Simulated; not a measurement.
# Layer-resolved density of states of WSi₂P₄ monolayer

The density of states of WSi₂P₄ monolayer, projected onto the atoms of each layer (PBEsol-D3(BJ), 18 × 18 k-points in the plane). Symbols along the top name the layers, the dashed line is the valence edge. The brightest or darkest 1 % of values share one colour.

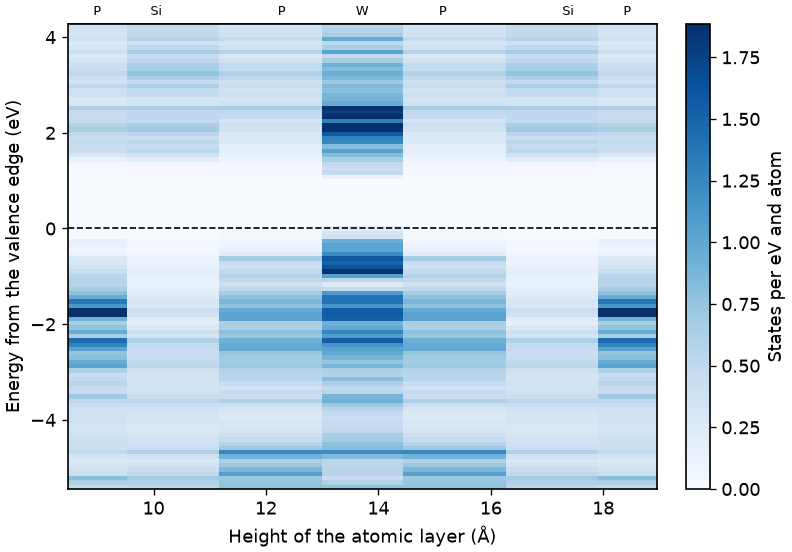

On this mesh of k-points the gap is 0.99 eV, and no layer has states in it. In the top 1 eV of the valence band the W layer at 13.7 Å has the most states per atom (1.09 per eV), in the lowest 1 eV of the conduction band the W layer at 13.7 Å (0.75). Only some of the empty bands were computed, so the map stops below the last of them and may lack states near its top. Spin–orbit coupling is left out. The sheet is a model: the run doesn't tell whether it can be made.

Run time: 70 s on 4 threads of Arm Neoverse N1, shared host (SCF, bands and DOS, PBEsol-D3(BJ), Si2P4W, 7 atoms, k-mesh 18×18×1, cutoff 420 eV).
